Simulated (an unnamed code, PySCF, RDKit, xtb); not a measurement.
# AlSiNF2: a search for the lowest isomer

Task: start from the formula AlSiNF2, draw up candidate structures, narrow them down in stages, and characterise the one that lies lowest at 400 K.

Plan: many cheap relaxations first (GFN2-xTB), then density-functional screening, relaxation at BLYP-D3(BJ)/def2-SVP, vibrations and a final energy. The numbers are computed, not measured.

7 further runs of the same task are left out: 7 set aside as unsound or not needed.

### Step 1. Candidates

All bonding patterns within simple valence rules are listed by program: one Lewis structure each, at most two rings and one unusual centre or charged pair. O–O, O–halogen and N–halogen bonds and N–N–N chains are not drawn. That gives 8 candidates.

| label | SMILES | spin |
| --- | --- | --- |
| c094 | F[Si](F)=[N][Al] | triplet |
| c126 | [F][Al]1[N]=[Si]1F | singlet |
| c215 | [F][Al]([F])[N]=[Si] | singlet |
| c368 | N#[Si-](F)[Al+][F] | singlet |
| c467 | F[Si](F)=[N][Al] | singlet |
| c511 | [F][Al]([F])[N]=[Si] | triplet |
| c542 | N#[Si][Al]([F])[F] | singlet |
| c611 | F[Si]1(F)[N-][Al+]1 | singlet |

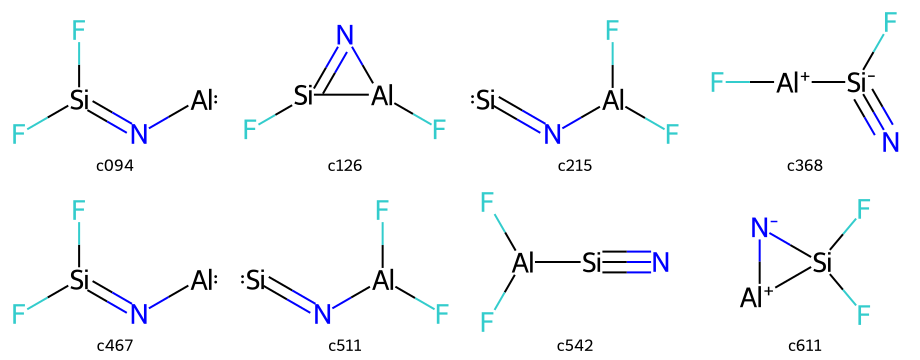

Structural formulas of the candidates.

Candidates are built by distance geometry, with a force field where one applies, in up to four conformers (letters a to d). 4 starts with atoms placed at random are added, to find patterns that the rules miss.

Q: Predict the outcome of this search (final energies at CCSD(T)/def2-SVP + MP2/def2-TZVPP - MP2/def2-SVP).

| quantity | value |
| --- | --- |
| lowest structure found | [F][Al]([F])[N]=[Si], singlet, C2v |
| next finalist | [F][Al]1[N]=[Si]1F, singlet, 53.8 kcal/mol higher in G |
| share at equilibrium, among the finalists | 100.0 % |
| harmonic wavenumbers, lowest and highest (BLYP-D3(BJ)/def2-SVP) | 88 and 1322 cm⁻¹ |
| rotational constants, same geometry | 0.2205, 0.05208, 0.04213 cm⁻¹ |
| dipole moment (PBE0/def2-TZVPD) | 3.58 D |
| HOMO energy (PBE0/def2-TZVPD) | -8.56 eV |
| LUMO energy (PBE0/def2-TZVPD) | -2.20 eV |
| HOMO–LUMO gap (PBE0/def2-TZVPD) | 6.36 eV |
| lowest excitation (TD-CAM-B3LYP/def2-SVPD) | 4.68 eV (f = 0.000) |
| strongest of the states computed, same level | 6.85 eV (f = 0.327) |
| lowest triplet excitation, same level, Tamm-Dancoff | 4.05 eV |
| vertical ionisation energy | 10.59 eV |
| vertical electron affinity | 0.42 eV |

`[F][Al]([F])[N]=[Si]` comes out lowest. Among the finalists first place is clear (53.8 kcal/mol); structures outside the list aren't covered. GFN2-xTB, HF/STO-3G, r2SCAN-D4/def2-SVP, BLYP-D3(BJ)/def2-SVP, HF/def2-SVP and MP2/def2-SVP already put its bonding pattern lowest among the structures in one piece. A large T1 diagnostic among the finalists warns that one reference determinant may not suffice. It concerns: the winner; the finalist [F][Al]1[N]=[Si]1F (singlet). The search is not exhaustive (a finite list of starts, one conformer a finalist), so a lower isomer can't be ruled out.

One program was a development build of the unnamed code.
